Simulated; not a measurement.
System: the neutral einsteinium atom, configuration [Rn] 5f11 7s2. It is put inside a hard spherical wall of varying radius. The calculation used the in-house radial solver at this level: scalar-relativistic Kohn-Sham, LDA (Slater exchange, Perdew-Wang correlation), spin-unpolarised, spherical densities, finite nucleus. Wanted, and plotted below: the pressure on the wall (left axis) and the energy above the free species (right axis).

The pressure grows from 0.036 GPa at 10 bohr through 150 GPa at 4 bohr to 280000 GPa at 1.5 bohr, and the energy above the free species from 0.0405 eV through 21.6 eV to 2497 eV. The pressure is −dE/dV with V = 4πR³/3.

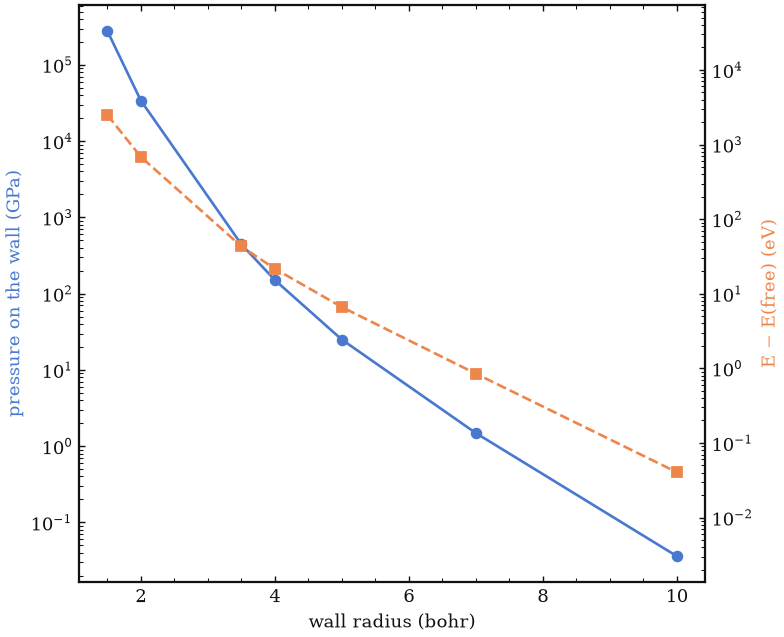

Time and hardware: 9 timed runs behind this took 0.2 to 0.26 s of wall time each (median 0.22 s), on one thread (processor not recorded).
